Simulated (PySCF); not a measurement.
# Solver options tried on ScO2⁻, part 3 of 3

PySCF 2.14.0; each run moves one setting of the base script, with the edits that it forces. The steps go on from the part before.

### Step 6. Initial guess chk

Variant 4 changes initial guess: minao → chk.

Contents of input.py:

```python
from pyscf import gto, scf, mcscf

mol = gto.M(
    atom='Sc 0.067 0.306 0; O -0.0941 -0.4301 1.6338; O -0.0941 -0.4301 -1.6338',
    basis='minao',
    charge=-1,
    spin=0,
    verbose=4,
)
mf = scf.RHF(mol)
mf.init_guess = 'chk'
mf.level_shift = 0.3
mf.kernel()
mc = mcscf.CASCI(mf, 4, 6)
mc.kernel()
mc.analyze()
mf.dip_moment()
print('orbital energies (hartree):', mf.mo_energy[..., max(0, mol.nelec[1]-3):mol.nelec[0]+3].round(4))
```

The run is started by

```console
> python input.py
```

Output:

```text
[... 23 set-up lines left out, the same as in an earlier log ...]
initial guess = chk
[... 14 set-up lines left out, the same as in an earlier log ...]
init E= -908.908165598458
  HOMO = -0.548360374537766  LUMO = -0.274512289960648  gap/eV = 7.45179
cycle= 1 E= -908.798112039245  delta_E= 0.11  |g|= 0.759  |ddm|= 2.74
  HOMO = 0.237770236649343  LUMO = 0.494686431655274  gap/eV = 6.99105
cycle= 2 E= -909.160736721882  delta_E= -0.363  |g|= 0.383  |ddm|= 1.82
  HOMO = 0.0523173787297567  LUMO = 0.580215687141489  gap/eV = 14.36484
cycle= 3 E= -909.20329020437  delta_E= -0.0426  |g|= 0.165  |ddm|= 0.276
  HOMO = 0.0256260296081198  LUMO = 0.589611410747703  gap/eV = 15.34682
cycle= 4 E= -909.214168510198  delta_E= -0.0109  |g|= 0.0545  |ddm|= 0.196
  HOMO = 0.0268018570099559  LUMO = 0.589246995833938  gap/eV = 15.30491
cycle= 5 E= -909.216255291577  delta_E= -0.00209  |g|= 0.024  |ddm|= 0.114
  HOMO = 0.0248972576066303  LUMO = 0.58992715742337  gap/eV = 15.37525
cycle= 6 E= -909.217019453717  delta_E= -0.000764  |g|= 0.013  |ddm|= 0.076
  HOMO = 0.0240514764242179  LUMO = 0.589637255738598  gap/eV = 15.39037
cycle= 7 E= -909.217485587807  delta_E= -0.000466  |g|= 0.00831  |ddm|= 0.0696
  HOMO = 0.0238771591010831  LUMO = 0.589317229782861  gap/eV = 15.38641
cycle= 8 E= -909.217746410723  delta_E= -0.000261  |g|= 0.00556  |ddm|= 0.059
  HOMO = 0.0236479804739038  LUMO = 0.589139142069639  gap/eV = 15.38780
cycle= 9 E= -909.217861151105  delta_E= -0.000115  |g|= 0.00407  |ddm|= 0.0412
  HOMO = 0.0232867703768225  LUMO = 0.588557894924689  gap/eV = 15.38181
cycle= 10 E= -909.21792088473  delta_E= -5.97e-05  |g|= 0.00309  |ddm|= 0.0307
  HOMO = 0.0231476461142919  LUMO = 0.588457937126021  gap/eV = 15.38288
cycle= 11 E= -909.217956503846  delta_E= -3.56e-05  |g|= 0.00237  |ddm|= 0.0253
  HOMO = 0.0228983474050275  LUMO = 0.588190730459977  gap/eV = 15.38239
cycle= 12 E= -909.217979858842  delta_E= -2.34e-05  |g|= 0.00206  |ddm|= 0.0254
  HOMO = 0.0228736611290222  LUMO = 0.588138512819111  gap/eV = 15.38164
cycle= 13 E= -909.217989307449  delta_E= -9.45e-06  |g|= 0.00153  |ddm|= 0.0148
  HOMO = 0.0226349431699197  LUMO = 0.588095698981332  gap/eV = 15.38697
cycle= 14 E= -909.217994639666  delta_E= -5.33e-06  |g|= 0.0012  |ddm|= 0.0109
  HOMO = 0.0224402515542071  LUMO = 0.587983202548064  gap/eV = 15.38921
cycle= 15 E= -909.217997190414  delta_E= -2.55e-06  |g|= 0.000858  |ddm|= 0.00721
  HOMO = 0.0223500954263122  LUMO = 0.587940317597532  gap/eV = 15.39049
cycle= 16 E= -909.217998319545  delta_E= -1.13e-06  |g|= 0.000571  |ddm|= 0.00464
  HOMO = 0.0223276865999773  LUMO = 0.587938753018029  gap/eV = 15.39106
cycle= 17 E= -909.217998689068  delta_E= -3.7e-07  |g|= 0.000319  |ddm|= 0.00253
  HOMO = 0.0223179066990211  LUMO = 0.587942716831584  gap/eV = 15.39144
cycle= 18 E= -909.217998798533  delta_E= -1.09e-07  |g|= 0.000173  |ddm|= 0.00114
  HOMO = 0.0223149414006306  LUMO = 0.587943232856346  gap/eV = 15.39153
cycle= 19 E= -909.217998825982  delta_E= -2.74e-08  |g|= 9.04e-05  |ddm|= 0.000583
  HOMO = 0.0223156426126655  LUMO = 0.587943305916546  gap/eV = 15.39151
cycle= 20 E= -909.217998832858  delta_E= -6.88e-09  |g|= 4.95e-05  |ddm|= 0.000299
  HOMO = 0.0223178775464677  LUMO = 0.587944145692504  gap/eV = 15.39147
cycle= 21 E= -909.217998834915  delta_E= -2.06e-09  |g|= 2.43e-05  |ddm|= 0.000151
  HOMO = 0.0223183612321147  LUMO = 0.587944987948171  gap/eV = 15.39148
cycle= 22 E= -909.217998835516  delta_E= -6.01e-10  |g|= 8.68e-06  |ddm|= 8.08e-05
  HOMO = 0.0223203991155511  LUMO = 0.287945468640362  gap/eV = 7.22803
Extra cycle  E= -909.217998835575  delta_E= -5.88e-11  |g|= 8.29e-06  |ddm|= 2.65e-05
converged SCF energy = -909.217998835575

******** <class 'pyscf.mcscf.casci.CASCI'> ********
CAS (3e+3e, 4o), ncore = 16, nvir = 5
natorb = False
canonicalization = True
sorting_mo_energy = False
******** <class 'pyscf.fci.direct_spin1.FCISolver'> ********
max. cycles = 200
conv_tol = 1e-08
davidson only = False
linear dependence = 1e-12
level shift = 0.001
max iter space = 12
nroots = 1
pspace_size = 400
spin = None
Density matrix diagonal elements [1.99977222 1.99336537 1.85189635 0.15496606]
CASCI converged
CASCI E = -909.226358087611  E(CI) = -5.88326544728943  S^2 = 0.0000000
Natural occ [1.99977222 1.99336537 1.88307946 0.12378296]
Natural orbital (expansion on meta-Lowdin AOs) in CAS space
               #1        #2        #3        #4
0 Sc 1s         -0.00000   0.00000  -0.00015  -0.00019
0 Sc 2s          0.00000  -0.00000   0.00055   0.00072
0 Sc 3s         -0.00000   0.00000  -0.00765   0.00038
0 Sc 4s          0.00000  -0.00000   0.49995   0.76975
0 Sc 2px        -0.00011  -0.00000   0.00003  -0.00001
0 Sc 2py         0.00002  -0.00000   0.00013  -0.00003
0 Sc 2pz         0.00000   0.00002   0.00000   0.00000
0 Sc 3px        -0.01842  -0.00000   0.00464  -0.00570
0 Sc 3py         0.00403  -0.00000   0.02118  -0.02604
0 Sc 3pz        -0.00000   0.04527   0.00000  -0.00000
0 Sc 3dxy       -0.29045  -0.00000   0.09336  -0.11340
0 Sc 3dyz        0.00000  -0.16391   0.00000  -0.00000
0 Sc 3dz^2       0.00000   0.00000  -0.19240  -0.24754
0 Sc 3dxz       -0.00000  -0.03587   0.00000  -0.00000
0 Sc 3dx2-y2    -0.13353   0.00000  -0.20308   0.24666
1 O 1s          -0.00000  -0.00001  -0.00011   0.00045
1 O 2s          -0.00000  -0.01458  -0.09007  -0.10905
1 O 2px          0.65438  -0.14859  -0.04449   0.04210
1 O 2py         -0.14322  -0.67893  -0.20331   0.19236
1 O 2pz         -0.00000   0.04074  -0.52901   0.29195
2 O 1s           0.00000   0.00001  -0.00011   0.00045
2 O 2s           0.00000   0.01458  -0.09007  -0.10905
2 O 2px          0.65438   0.14859  -0.04449   0.04210
2 O 2py         -0.14322   0.67893  -0.20330   0.19236
2 O 2pz         -0.00000   0.04074   0.52901  -0.29195
<mo_coeff-mcscf|mo_coeff-hf>  1      1        1.00000000
<mo_coeff-mcscf|mo_coeff-hf>  2      2        0.61062546
<mo_coeff-mcscf|mo_coeff-hf>  2      3        0.79191951
<mo_coeff-mcscf|mo_coeff-hf>  3      2        0.79191951
<mo_coeff-mcscf|mo_coeff-hf>  3      3       -0.61062546
<mo_coeff-mcscf|mo_coeff-hf>  4      4        0.99999987
<mo_coeff-mcscf|mo_coeff-hf>  5      5        1.00000000
<mo_coeff-mcscf|mo_coeff-hf>  6      6        0.99999987
<mo_coeff-mcscf|mo_coeff-hf>  7      7        1.00000000
<mo_coeff-mcscf|mo_coeff-hf>  8      8        0.99997570
<mo_coeff-mcscf|mo_coeff-hf>  9      9        0.99974836
<mo_coeff-mcscf|mo_coeff-hf>  10     10       0.99989815
<mo_coeff-mcscf|mo_coeff-hf>  11     11       1.00000000
<mo_coeff-mcscf|mo_coeff-hf>  12     12       0.99989672
<mo_coeff-mcscf|mo_coeff-hf>  13     13       0.99972734
<mo_coeff-mcscf|mo_coeff-hf>  14     14       0.99997555
<mo_coeff-mcscf|mo_coeff-hf>  15     15       1.00000000
<mo_coeff-mcscf|mo_coeff-hf>  16     16       0.99996355
<mo_coeff-mcscf|mo_coeff-hf>  17     17       1.00000000
<mo_coeff-mcscf|mo_coeff-hf>  18     18       1.00000000
<mo_coeff-mcscf|mo_coeff-hf>  19     19       1.00000000
<mo_coeff-mcscf|mo_coeff-hf>  20     20       1.00000000
<mo_coeff-mcscf|mo_coeff-hf>  21     21       1.00000000
<mo_coeff-mcscf|mo_coeff-hf>  22     22       0.99993913
<mo_coeff-mcscf|mo_coeff-hf>  23     23       1.00000000
<mo_coeff-mcscf|mo_coeff-hf>  24     24       1.00000000
<mo_coeff-mcscf|mo_coeff-hf>  25     25       0.99993913
** Largest CI components **
  [alpha occ-orbitals] [beta occ-orbitals]            CI coefficient
  [0 1 2]              [0 1 2]                         0.947106942784
  [0 1 2]              [0 1 3]                         0.159704129285
  [0 1 3]              [0 1 2]                         0.159704129285
  [0 1 3]              [0 1 3]                        -0.220332507391
 ** Mulliken pop on meta-lowdin orthogonal AOs  **
 ** Mulliken pop  **
pop of  0 Sc 1s           2.00000
pop of  0 Sc 2s           2.00000
pop of  0 Sc 3s           1.99960
pop of  0 Sc 4s           0.70390
pop of  0 Sc 2px          2.00000
pop of  0 Sc 2py          2.00000
pop of  0 Sc 2pz          2.00000
pop of  0 Sc 3px          1.99927
pop of  0 Sc 3py          1.99753
pop of  0 Sc 3pz          1.99690
pop of  0 Sc 3dxy         0.18949
pop of  0 Sc 3dyz         0.62370
pop of  0 Sc 3dz^2        0.49911
pop of  0 Sc 3dxz         0.51052
pop of  0 Sc 3dx2-y2      0.13313
pop of  1 O 1s            2.00000
pop of  1 O 2s            1.85942
pop of  1 O 2px           1.64817
pop of  1 O 2py           1.70128
pop of  1 O 2pz           1.46456
pop of  2 O 1s            2.00000
pop of  2 O 2s            1.85942
pop of  2 O 2px           1.64817
pop of  2 O 2py           1.70128
pop of  2 O 2pz           1.46456
 ** Mulliken atomic charges  **
charge of    0Sc =      0.34684
charge of    1O =     -0.67342
charge of    2O =     -0.67342
Mulliken spin population analysis on meta-Lowdin AOs:
 ** Mulliken pop on meta-lowdin orthogonal AOs  **
 ** Mulliken pop  **
pop of  0 Sc 1s          -0.00000
pop of  0 Sc 2s          -0.00000
pop of  0 Sc 3s          -0.00000
pop of  0 Sc 4s          -0.00000
pop of  0 Sc 2px         -0.00000
pop of  0 Sc 2py         -0.00000
pop of  0 Sc 2pz          0.00000
pop of  0 Sc 3px         -0.00000
pop of  0 Sc 3py          0.00000
pop of  0 Sc 3pz          0.00000
pop of  0 Sc 3dxy         0.00000
pop of  0 Sc 3dyz        -0.00000
pop of  0 Sc 3dz^2       -0.00000
pop of  0 Sc 3dxz        -0.00000
pop of  0 Sc 3dx2-y2      0.00000
pop of  1 O 1s            0.00000
pop of  1 O 2s           -0.00000
pop of  1 O 2px           0.00000
pop of  1 O 2py           0.00000
pop of  1 O 2pz           0.00000
pop of  2 O 1s            0.00000
pop of  2 O 2s           -0.00000
pop of  2 O 2px          -0.00000
pop of  2 O 2py          -0.00000
pop of  2 O 2pz           0.00000
 ** Mulliken atomic charges  **
charge of    0Sc =     21.00000
charge of    1O =      8.00000
charge of    2O =      8.00000
spop of 0 Sc 1s        -0.00000
spop of 0 Sc 2s        -0.00000
spop of 0 Sc 3s        -0.00000
spop of 0 Sc 4s        -0.00000
spop of 0 Sc 2px       -0.00000
spop of 0 Sc 2py       -0.00000
spop of 0 Sc 2pz        0.00000
spop of 0 Sc 3px       -0.00000
spop of 0 Sc 3py        0.00000
spop of 0 Sc 3pz        0.00000
spop of 0 Sc 3dxy       0.00000
spop of 0 Sc 3dyz      -0.00000
spop of 0 Sc 3dz^2     -0.00000
spop of 0 Sc 3dxz      -0.00000
spop of 0 Sc 3dx2-y2    0.00000
spop of 1 O 1s          0.00000
spop of 1 O 2s         -0.00000
spop of 1 O 2px         0.00000
spop of 1 O 2py         0.00000
spop of 1 O 2pz         0.00000
spop of 2 O 1s          0.00000
spop of 2 O 2s         -0.00000
spop of 2 O 2px        -0.00000
spop of 2 O 2py        -0.00000
spop of 2 O 2pz         0.00000
Mulliken atomic spins:
spin of  0Sc =     -0.00000
spin of  1O =      0.00000
spin of  2O =      0.00000

WARN: System has nonzero charge -1; the dipole moment is origin-dependent.
Location of origin: [0. 0. 0.]

Dipole moment(X, Y, Z, Debye):  1.34054,  6.12588, -0.00000
orbital energies (hartree): [-0.0009  0.0074  0.0223  0.2879  0.4863  0.4967]
```

Wall time 2.5 s (1 thread, shared host).

Outcome: E(SCF) = -909.217999 Eh (no change), 22 cycles, E(CAS) − E(SCF) = -0.00836 Eh.

Natural occupations of the active orbitals: 2.00, 1.99, 1.88, 0.12. 2 lie more than 0.1 from a whole number, so several configurations matter.

### Step 7. Side by side

What follows sums up all 3 parts.

```tsv
run	E(SCF) (hartree)	from base (eV)	cycles	gap (eV)	after the SCF
base	-909.217999	0	22	7.23	CASCI correlation -0.227 eV
second-order solver on	-909.217999	0.0000	4 macro	7.23	CASCI correlation -0.227 eV
level shift 0.1 hartree	-909.217999	0.0000	17	7.23	CASCI correlation -0.227 eV
convergence threshold 1e-11 hartree	-909.217999	0.0000	25	7.23	CASCI correlation -0.227 eV
initial guess chk	-909.217999	0.0000	22	7.23	CASCI correlation -0.227 eV
```

Wall time on 1 thread, shared host, start-up included: base 2.6 s; second-order solver on 2.5 s; level shift 0.1 hartree 2.5 s; convergence threshold 1e-11 hartree 2.5 s; initial guess chk 2.5 s.

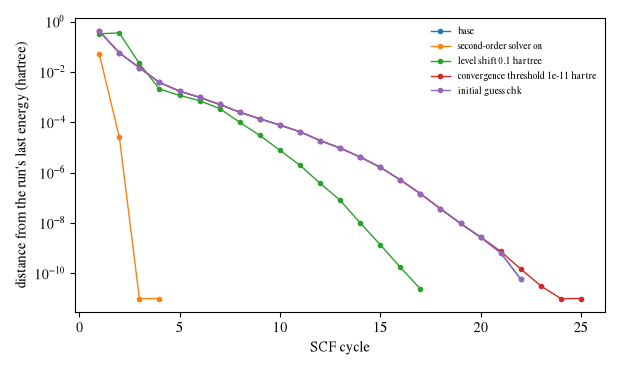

How each run approaches its own final energy.

What this shows: The highest filled level of this anion is positive: the basis lacks diffuse functions or the electron is not bound, so these numbers hang on the basis. With second-order solver on or level shift 0.1 hartree or convergence threshold 1e-11 hartree or initial guess chk the SCF ends at the base energy. PySCF falls back to minao for a guess that it doesn't know or can't read, so that run repeats the base. The base needs 22 cycles and the run with level shift 0.1 hartree needs 17.
